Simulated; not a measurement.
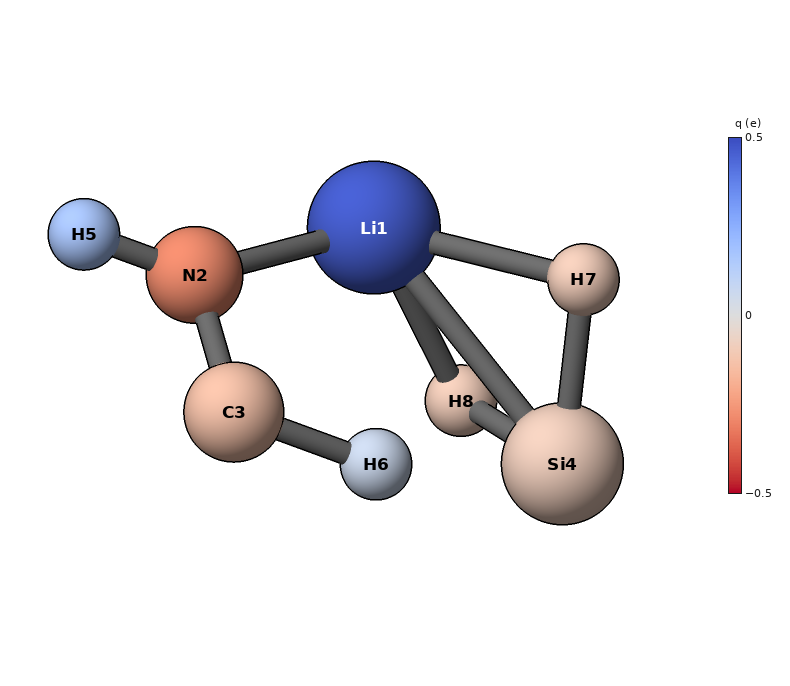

Atoms are coloured by their Mulliken charges. The computed structure is the end point of a PBE-D4/def2-SVP optimisation. No frequency run is at hand to confirm it as a minimum. Method: RKS PBE-D4/def2-SVP.

**Which atom carries the highest charge (most positive or least negative)?**

Li1 (0.45 e).

**And the lowest?**

N2 (−0.28 e).

Give the Mulliken charges atom by atom.

```tsv
atom	value (e)
Li1	0.45
N2	−0.28
C3	−0.13
Si4	−0.08
H5	0.16
H6	0.06
H7	−0.09
H8	−0.09
```

Mulliken values depend strongly on the basis set and can even reverse the polarity of a bond.

Run time: the run behind this (8 atoms in its input) took 32 s on 2 threads of Intel Xeon 6975P-C. The host was shared, so the time is rough. The program was a development build.
